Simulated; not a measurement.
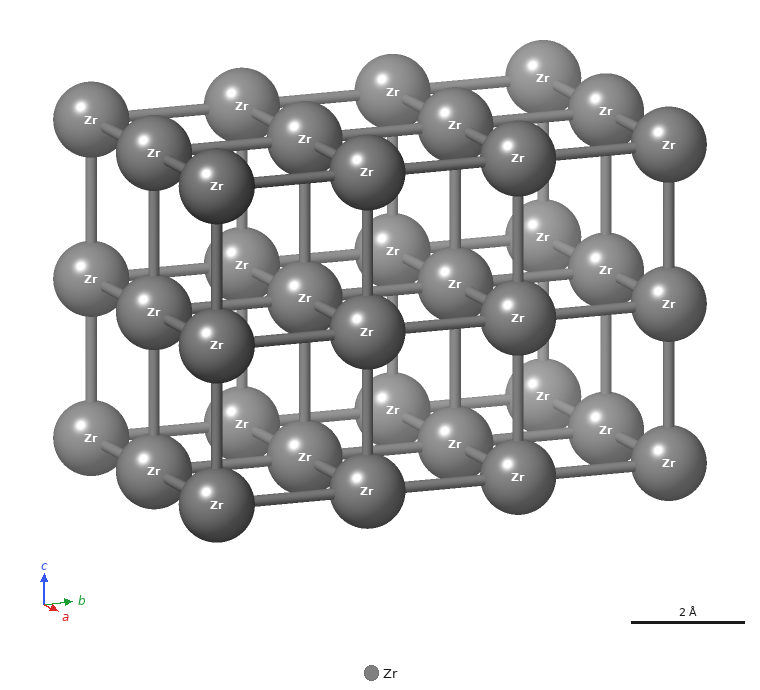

Figure 1. The starting structure (ball-and-stick view of the cell of the calculation, repeated 2 × 3 × 2, seen slightly off an axis). An atom can appear more than once, as a periodic image. Near neighbours in the periodic cell (some may lie outside the picture): Zr has 6 Zr at 2.90 Å.

**Geometry relaxation, with input and output: Zr**

The run: geometry relaxation of Zr (Pm-3m, 1 atom in the cell). Method and program: DFT, PBEsol, plane waves, PAW, no spin polarisation.

The structure was built on a prototype by a generator; it need not be a known phase.

Input
```yaml
crystal:
  lattice:
    - [2.8950514099, 0.0, 0.0]
    - [0.0, 2.8950514099, 0.0]
    - [0.0, 0.0, 2.8950514099]
  atoms:
    - { symbol: Zr, position: [0.0, 0.0, 0.0] }
kpoints:
  mp_grid: { grid: [13, 13, 13] }
scf:
  occupations: { method: tetrahedron }
hamiltonian:
  xc: pbesol
  pseudopotentials: { kind: paw }
output:
  forces: true
  stress: true
relax:
  f_tol: 0.005
  max_steps: 40
  cell: {}
basis:
  xc_grid: 2
```

Hardware: 1 thread of Arm Neoverse V1, 112 GiB of memory available, shared host.

Launched with:
```bash
dft run input.yaml --threads 1 --pin off --max-ram 2048MiB --backend cpu --events-out ev --progress --plain --runs-dir out
```

Output
```
Warning: relax: with tetrahedron occupations the Hellmann–Feynman forces and the energy need not agree along the walk (scf.occupations.method in the input reference, under Limitations); prefer a smearing scheme for the relaxation and re-run the relaxed geometry with tetrahedron occupations for the final energies/DOS
Warning: output.forces, output.stress, relax.cell or npt_langevin: where a Kohn–Sham band that disperses or a degenerate level is filled in part under the method tetrahedron, the forces or the stress that this run publishes need not agree with its energy (scf.occupations.method in the input reference, under Limitations); prefer a smearing scheme for the forces or the stress
Engine: dft, aarch64-unknown-linux-gnu
Pseudopotentials: kind: paw
Pseudopotential: Zr, paw, valence charge 12, recommended cutoff 420 eV (normal), Zr.paw
Functional definition: PBEsol
  exchange = pbesol_x
  correlation = pbesol_c
Crystal: 1 atoms, lattice volume = 24.264 Å³
Basis set: ecut = 420 eV, 461 PW (Γ), exchange–correlation on 40×40×40 points (8 copies of the dense FFT grid, shifted against one another)
Bands: 10, of which v1, the nominal top of the filled ones, is band 6 counted from 1 (5 counted from 0)
Symmetry: 48 space group operations
Space group: Pm-3m (ITA 221), of the structure as read, at distance tolerance 2.9e-5 Å
k-points: 84 of 2197
Non-local potential: Zr, projectors of the file, l = 0: 3, l = 1: 2, l = 2: 2, l = 3: 2
PAW form: soft (Blöchl's): semilocal exchange-correlation on the pseudo side does not see the compensation charge
PAW frozen core: Zr, regenerated for the run's functional, and the local potential with it (the file was generated under x = pbe(κ = 0.804, μ = 0.2195149727645171), c = pbe(β = 0.06672455060314922))
PAW one-centre angular grid: Zr, 590 points (default); XC on 64 Gauss nodes
Initial density: superposition of atomic densities (neutral atoms: chi_scale 0, normalization atom), corrected by the library's trained network
Initial wavefunctions: pseudopotential atomic-orbital guess
Functional: x = pbesol(κ = 0.804, μ = 0.12345679012345678), c = pbesol(β = 0.046)
SCF iter   1: F=—  HF=-4127.751542 eV  |F-HF|=—  |Δ(HF+E_count)|=         —  Δρ=4.48e-3  dr2=6.40e-3  ethr=1.77e-3  ⟨swp⟩=5.5  Hψ=4932  notcnv=0
preconditioner: auto → none  [metal: no gap  n_scr=6 (ndim 8)  ℏωp=15.1 eV  f_vac=0.000  sad-step TF]
SCF iter   2: F=—  HF=-4127.749923 eV  |F-HF|=—  |Δ(HF+E_count)|=   1.62e-3  Δρ=2.78e-3  dr2=2.54e-3  ethr=5.34e-5  ⟨swp⟩=1.7  Hψ=1594  notcnv=0
SCF iter   3: F=—  HF=-4127.749292 eV  |F-HF|=—  |Δ(HF+E_count)|=   6.30e-4  Δρ=2.38e-4  dr2=1.07e-5  ethr=2.12e-5  ⟨swp⟩=2.0  Hψ=1344  notcnv=0
SCF iter   4: F=—  HF=-4127.749295 eV  |F-HF|=—  |Δ(HF+E_count)|=   2.66e-6  Δρ=5.41e-5  dr2=3.31e-7  ethr=8.91e-8  ⟨swp⟩=3.0  Hψ=1605  notcnv=0
SCF iter   5: F=—  HF=-4127.749295 eV  |F-HF|=—  |Δ(HF+E_count)|=   1.80e-7  Δρ=1.21e-5  dr2=2.44e-8  ethr=2.76e-9  ⟨swp⟩=3.0  Hψ=1637  notcnv=0
SCF iter   6: F=—  HF=-4127.749295 eV  |F-HF|=—  |Δ(HF+E_count)|=   2.37e-7  Δρ=2.86e-6  dr2=7.00e-10  ethr=2.03e-10  ⟨swp⟩=2.0  Hψ=1344  notcnv=0
SCF iter   7: F=-4127.749295 eV  HF=-4127.749295 eV  |F-HF|=1.82e-12  |Δ(HF+E_count)|=   8.00e-9  Δρ=3.86e-8  dr2=8.84e-14  ethr=1.00e-12  ⟨swp⟩=4.0  Hψ=4358  notcnv=0
SCF 1 converged in 7 iterations: F = -4127.749295 eV  dr2 = 8.84e-14
  greatest PAW one-centre occupation: 0.997 electrons in one spin orbital (limit 2), on the Zr atom at site 0 (counted from 0), in its partial waves of l = 0
relax step   1: F+E_penalty+E_count = -4127.74929519 eV  Δ(F+E_penalty+E_count) = +0.000e0 eV  max|allowed force component| = 0.000e0 eV/Å  Δτ_max = 0.0000 Å  P = -1.913 GPa  Ω = 24.264 Å³  (7 SCF iters, accepted)
Crystal: 1 atoms, lattice volume = 23.153 Å³
Initial density: handed on by an earlier stage of this run
Initial wavefunctions: those handed on with the density
iter 1 solved again at ethr=3.21e-6 eV; its pass at ethr=3.10e-3 eV (dr2=3.86e-4 eV) is discarded
SCF iter   1: F=—  HF=-4127.751743 eV  |F-HF|=—  |Δ(HF+E_count)|=         —  Δρ=1.51e-3  dr2=3.77e-4  ethr=3.21e-6  ⟨swp⟩=2.0  Hψ=6391  notcnv=0
preconditioner: auto → none  [metal: no gap  n_scr=6 (ndim 8)  ℏωp=15.4 eV  f_vac=0.000]
SCF iter   2: F=—  HF=-4127.751673 eV  |F-HF|=—  |Δ(HF+E_count)|=   7.04e-5  Δρ=6.10e-4  dr2=6.02e-5  ethr=3.14e-6  ⟨swp⟩=2.0  Hψ=1111  notcnv=0
SCF iter   3: F=—  HF=-4127.751659 eV  |F-HF|=—  |Δ(HF+E_count)|=   1.38e-5  Δρ=4.33e-5  dr2=1.16e-7  ethr=5.02e-7  ⟨swp⟩=3.0  Hψ=1611  notcnv=0
SCF iter   4: F=—  HF=-4127.751658 eV  |F-HF|=—  |Δ(HF+E_count)|=   9.95e-7  Δρ=1.49e-5  dr2=5.91e-8  ethr=9.68e-10  ⟨swp⟩=2.0  Hψ=1681  notcnv=0
SCF iter   5: F=—  HF=-4127.751658 eV  |F-HF|=—  |Δ(HF+E_count)|=   3.09e-7  Δρ=2.16e-6  dr2=6.17e-10  ethr=4.92e-10  ⟨swp⟩=2.8  Hψ=1661  notcnv=0
SCF iter   6: F=-4127.751658 eV  HF=-4127.751658 eV  |F-HF|=2.73e-12  |Δ(HF+E_count)|=   3.33e-8  Δρ=3.12e-7  dr2=6.99e-12  ethr=1.00e-12  ⟨swp⟩=4.0  Hψ=4374  notcnv=0
SCF 2 converged in 6 iterations: F = -4127.751658 eV  dr2 = 6.99e-12
relax step   2: F+E_penalty+E_count = -4127.75165819 eV  Δ(F+E_penalty+E_count) = -2.363e-3 eV  max|allowed force component| = 0.000e0 eV/Å  Δτ_max = 0.0000 Å  P = +1.480 GPa  Ω = 23.153 Å³  energy of the carried Pulay correction = +9.574e-5 eV  (6 SCF iters, accepted)
Crystal: 1 atoms, lattice volume = 23.625 Å³
iter 1 solved again at ethr=6.53e-7 eV; its pass at ethr=3.10e-3 eV (dr2=7.84e-5 eV) is discarded
SCF iter   1: F=—  HF=-4127.753947 eV  |F-HF|=—  |Δ(HF+E_count)|=         —  Δρ=6.52e-4  dr2=7.07e-5  ethr=6.53e-7  ⟨swp⟩=2.0  Hψ=6445  notcnv=0
preconditioner: auto → none  [metal: no gap  n_scr=6 (ndim 8)  ℏωp=15.3 eV  f_vac=0.000]
SCF iter   2: F=—  HF=-4127.753933 eV  |F-HF|=—  |Δ(HF+E_count)|=   1.38e-5  Δρ=2.56e-4  dr2=1.10e-5  ethr=5.89e-7  ⟨swp⟩=2.0  Hψ=1112  notcnv=0
SCF iter   3: F=—  HF=-4127.753931 eV  |F-HF|=—  |Δ(HF+E_count)|=   1.68e-6  Δρ=1.82e-5  dr2=2.10e-8  ethr=9.17e-8  ⟨swp⟩=2.9  Hψ=1529  notcnv=0
SCF iter   4: F=—  HF=-4127.753931 eV  |F-HF|=—  |Δ(HF+E_count)|=   2.48e-7  Δρ=4.28e-6  dr2=3.68e-9  ethr=1.75e-10  ⟨swp⟩=2.2  Hψ=1691  notcnv=0
SCF iter   5: F=—  HF=-4127.753931 eV  |F-HF|=—  |Δ(HF+E_count)|=   3.65e-8  Δρ=6.45e-7  dr2=5.77e-11  ethr=3.06e-11  ⟨swp⟩=2.3  Hψ=1581  notcnv=0
SCF iter   6: F=-4127.753931 eV  HF=-4127.753931 eV  |F-HF|=9.09e-13  |Δ(HF+E_count)|=   2.67e-9  Δρ=9.91e-8  dr2=6.39e-13  ethr=1.00e-12  ⟨swp⟩=5.0  Hψ=3227  notcnv=0
SCF 3 converged in 6 iterations: F = -4127.753931 eV  dr2 = 6.39e-13
relax step   3: F+E_penalty+E_count = -4127.75393108 eV  Δ(F+E_penalty+E_count) = -2.273e-3 eV  max|allowed force component| = 0.000e0 eV/Å  Δτ_max = 0.0000 Å  P = -0.033 GPa  Ω = 23.625 Å³  energy of the carried Pulay correction = +5.455e-5 eV  (6 SCF iters, accepted)
Initial wavefunctions: pseudopotential atomic-orbital guess (no wavefunctions were taken with the density)
iter 1 solved again at ethr=1.54e-8 eV; its pass at ethr=3.10e-3 eV (dr2=1.85e-6 eV) is discarded
SCF iter   1: F=—  HF=-4127.753880 eV  |F-HF|=—  |Δ(HF+E_count)|=         —  Δρ=2.23e-5  dr2=1.40e-8  ethr=1.54e-8  ⟨swp⟩=3.1  Hψ=7999  notcnv=0
SCF iter   2: F=—  HF=-4127.753880 eV  |F-HF|=—  |Δ(HF+E_count)|=   9.36e-7  Δρ=1.09e-5  dr2=3.02e-9  ethr=1.17e-10  ⟨swp⟩=2.4  Hψ=1557  notcnv=0
SCF iter   3: F=—  HF=-4127.753880 eV  |F-HF|=—  |Δ(HF+E_count)|=   9.77e-8  Δρ=1.14e-6  dr2=1.47e-10  ethr=2.52e-11  ⟨swp⟩=2.9  Hψ=1633  notcnv=0
SCF iter   4: F=-4127.753880 eV  HF=-4127.753880 eV  |F-HF|=2.73e-12  |Δ(HF+E_count)|=   2.56e-9  Δρ=2.56e-7  dr2=3.36e-12  ethr=1.00e-12  ⟨swp⟩=3.9  Hψ=4056  notcnv=0
SCF 4 converged in 4 iterations: F = -4127.753880 eV  dr2 = 3.36e-12
relax step   4: F+E_penalty+E_count = -4127.75387964 eV  Δ(F+E_penalty+E_count) = +5.144e-5 eV  max|allowed force component| = 0.000e0 eV/Å  Δτ_max = 0.0000 Å  P = -0.034 GPa  Ω = 23.625 Å³  stress off target by 3.40e-2 GPa  SCF on the basis re-selected at this cell (its energy is not comparable with the rows above)  (4 SCF iters)
```

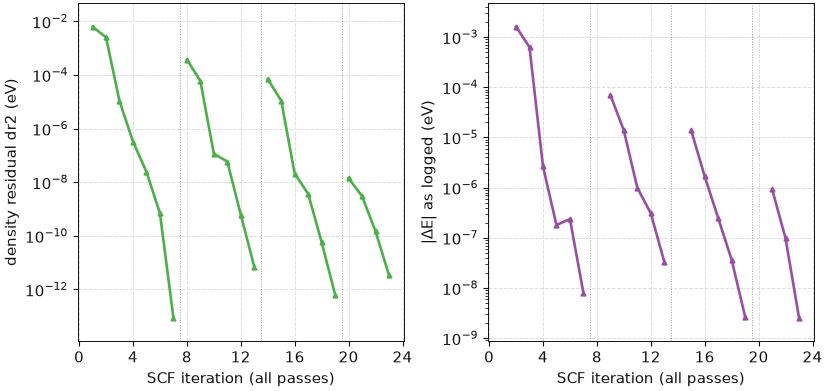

Figure 2. Convergence of the self-consistent field: density residual dr2 and size of the energy change against the SCF iteration. The dotted lines part the SCF passes of the relaxation: geometry steps, rejected trials and re-solves on a re-selected basis. The passes take 7, 6, 6 and 4 iterations.

```
basis re-selected at this cell: Δ(F+E_penalty+E_count) = +5.144e-5 eV, ΔP = -0.001 GPa vs the last step (what re-selecting the basis moved, of the pressure what is left beyond the Pulay correction that the steps carried, after the strain that the cell walked since its last selection, with what the two solves' SCF thresholds leave and, on support functions, any second-order correction that the steps lacked; it is no measure of the basis error at this ecutwfc). This SCF's stress stands 3.40e-2 GPa from its target on what of the cell is left free (relax.cell.stress_tol is 5.00e-2 GPa) and its largest allowed force component is 0.00e0 eV/Å (relax.f_tol is 5.00e-3 eV/Å): within both
SCF converged after 4 iterations
Stability not checked: this state was not tested for a lower state beside it, because cold or Methfessel-Paxton smearing, or corrected tetrahedra, fill the levels in a way that the test cannot read (fill_not_monotonic; see scf.lower_state_search)
Free energy (F): -4127.753880 eV
Harris-Foulkes:  -4127.753880 eV  (|F-HF|=2.73e-12)
Internal energy: -4127.753639 eV  (E = F + TS)
E sigma→0 (E₀):  -4127.753880 eV
Entropy (-TS):   -0.000240 eV (-0.240 meV/atom)
Fermi energy:    13.330703 eV
--- Per-component energies (eV) ---
  E_band       = -100.996403
  E_kinetic    = 334.375568
  E_local      = -673.509137  (includes V_loc(G=0)·N_el)
  E_nonlocal   = 84.128024
  E_hartree    = 213.336407
  E_xc         = -160.230713
  E_vxc        = -190.112956  (∫ρ·V_xc dr)
  E_paw        = -2900.842809  (= ΣΔE_a)
  E_vpaw       = -82.550741  (= ΣTr[D̂ρ^β])
  E_aug_tail   = 0.000025  (compensation charges beyond the density's cutoff)
  E_ewald      = -1025.176724
  E_core_change = 0.165720  (= ΣΔE_core)
  E_smearing   = -0.000240  (= −TS)
  E_closure    = 0.000000  (closes the sum)
  Σ components = -4127.753880   (vs F -4127.753880, Δ=0.00e0)
--- Forces (eV/Å), atoms counted from 1 ---
  atom   1  Zr     0.00000000    -0.00000000    -0.00000000
  max |Σ_I F_I| component: 4.11e-33 eV/Å
--- Stress (GPa, compression-positive) ---
       -0.033950      -0.000000      -0.000000
       -0.000000      -0.033950      -0.000000
       -0.000000      -0.000000      -0.033950
  P = ⅓ Tr σ = -0.0340 GPa (-0.340 kbar)
--- Band table (eV; the first three rows and the last of 84) ---
  k-point 0: bands = ["-35.1672", "-12.5368", "-12.5368", "-12.5368", "8.1904", "11.5285", "11.5285", "19.1720", "19.1720", "19.1720"]
  k-point 1: bands = ["-35.1577", "-12.6228", "-12.5296", "-12.5296", "8.3468", "11.5731", "11.6977", "18.8865", "18.8865", "19.1908"]
  k-point 2: bands = ["-35.1312", "-12.8555", "-12.5094", "-12.5094", "8.7742", "11.7002", "12.1849", "18.2065", "18.2065", "19.2435"]
  k-point 83: bands = ["-34.6833", "-13.5064", "-13.5036", "-13.5036", "11.6385", "11.7382", "11.7382", "20.0890", "20.9889", "20.9889"]
--- Relaxed structure (3 steps of the walk, 3 accepted, 1 SCFs on fresh bases) ---
  F+E_penalty+E_count = -4127.75387964 eV   max|allowed force component| = 0.000e0 eV/Å   (the final SCF, on the basis selected at the relaxed cell)
  cell:  # Å, volume = 23.6250 Å³
    - [2.869395622502844, 5.7777898331617076e-34, 1.2839532962581572e-34]
    - [5.7777898331617076e-34, 2.869395622502844, 0.0]
    - [-2.5679065925163143e-34, 0.0, 2.869395622502844]
  atoms:
    - { symbol: Zr, position: [0.0, 0.0, 0.0] }
```

Trajectory as extended XYZ (Å, eV, eV/Å), 4 frames, from step=1 to step=4
```
1
Lattice="2.8951 0.0000 0.0000 0.0000 2.8951 0.0000 0.0000 0.0000 2.8951" Properties=species:S:1:pos:R:3:forces:R:3 step=1 energy=-4127.74929 pressure_GPa=-1.91
Zr    0.0000    0.0000    0.0000    0.0000   0.0000   0.0000
1
Lattice="2.8502 0.0000 0.0000 0.0000 2.8502 0.0000 0.0000 0.0000 2.8502" Properties=species:S:1:pos:R:3:forces:R:3 step=2 energy=-4127.75166 pressure_GPa=1.48
Zr    0.0000    0.0000    0.0000    0.0000   0.0000   0.0000
1
Lattice="2.8694 0.0000 0.0000 0.0000 2.8694 0.0000 0.0000 0.0000 2.8694" Properties=species:S:1:pos:R:3:forces:R:3 step=3 energy=-4127.75393 pressure_GPa=-0.03
Zr    0.0000    0.0000    0.0000    0.0000   0.0000   0.0000
1
Lattice="2.8694 0.0000 0.0000 0.0000 2.8694 0.0000 0.0000 0.0000 2.8694" Properties=species:S:1:pos:R:3:forces:R:3 step=4 energy=-4127.75388 pressure_GPa=-0.03
Zr    0.0000    0.0000    0.0000    0.0000   0.0000   0.0000
```

Results in brief

- outcome: converged
- space group (tolerance 0.01 Å): Pm-3m (221)
- electrons treated: 12
- free energy: −4127.7539 eV
- Fermi energy: 13.331 eV
- pressure: −0.03 GPa
- final volume: 23.62 Å³
- largest force (length of the vector) at the end: under 0.001 eV/Å
- final cell: a = 2.869 Å, b = 2.869 Å, c = 2.869 Å, α = 90.00°, β = 90.00°, γ = 90.00°
- wall time: 5.8 s
- peak memory: 0.29 GiB

Remarks

Settings chosen away from the usual ones: scf.occupations.width = null, scf.occupations.method = "tetrahedron", basis.xc_grid = 2. Notes on the run: forces and stress from tetrahedron occupations may miss the slope of the energy.
